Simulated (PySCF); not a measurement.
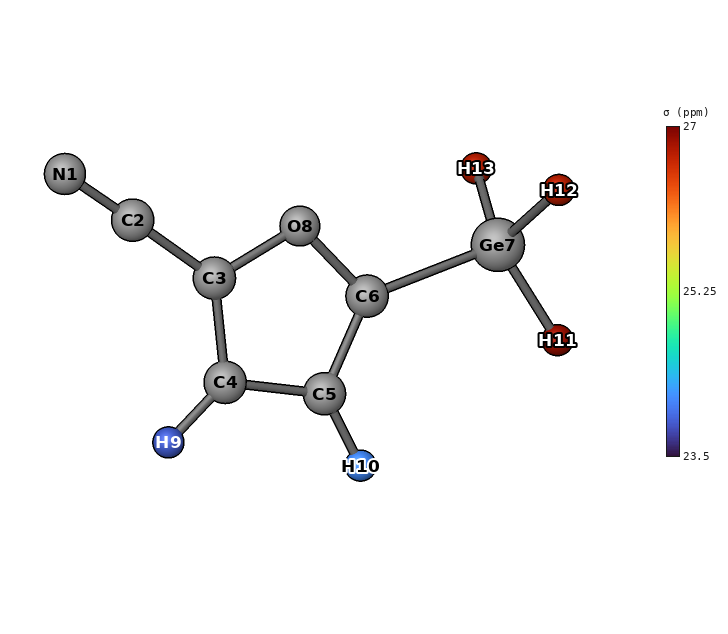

Atoms are coloured by their isotropic NMR shieldings (H only, the others grey). Computed geometry: PBE0-D3(BJ)/def2-SVP optimisation. No frequency run is at hand to confirm it as a minimum. Properties computed with GIAO PBE0/pcSseg-1 NMR shielding, non-relativistic, IEF-PCM benzene (PySCF 2.14.0).

Give the isotropic NMR shieldings of the H atoms atom by atom.

| atom | σ (ppm) |
| --- | --- |
| H9 | 23.89 |
| H10 | 24.13 |
| H11 | 26.83 |
| H12 | 26.70 |
| H13 | 26.71 |

The PBE0/pcSseg-1 NMR shielding run behind this (13 atoms in its input) took 39 s on one thread (processor not recorded).
